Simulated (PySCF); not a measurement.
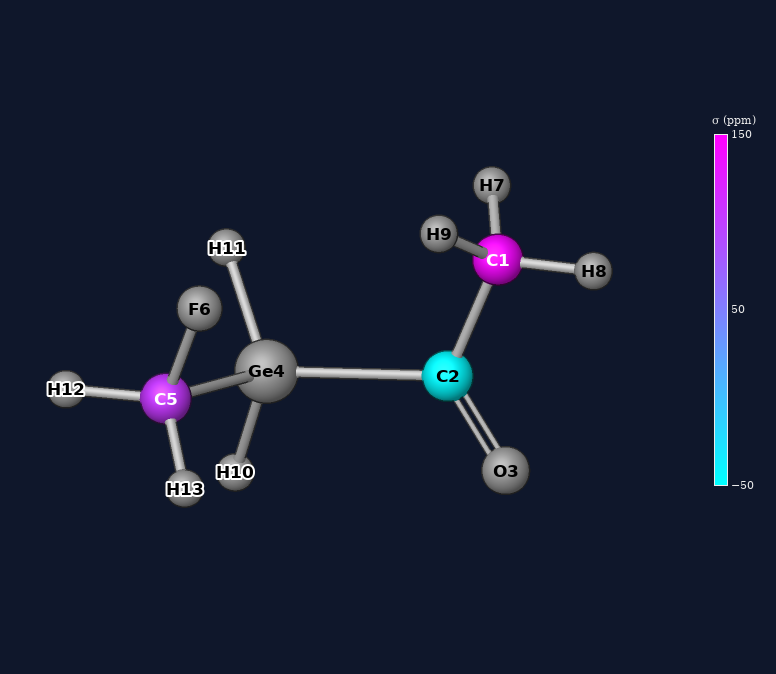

Atoms are coloured by their isotropic NMR shieldings (C only, the others grey). Computed geometry: GFN2-xTB optimisation. No frequency run is at hand to confirm it as a minimum. Level of theory: GIAO PBE0/pcSseg-1 NMR shielding, non-relativistic, gas phase (PySCF 2.14.0).

Give the isotropic NMR shieldings of the C atoms atom by atom.

```
atom  σ (ppm)
  C1    142.6
  C2    −45.5
  C5    104.9
```

The geometry is semi-empirical. Around Ge such bond lengths and angles can be off by a tenth of an ångström or more and by several degrees, and values that hang on the shape move with them.

Timing: the PBE0/pcSseg-1 NMR shielding run behind this (13 atoms in its input) took 20 s (wall time) on one thread (processor not recorded).
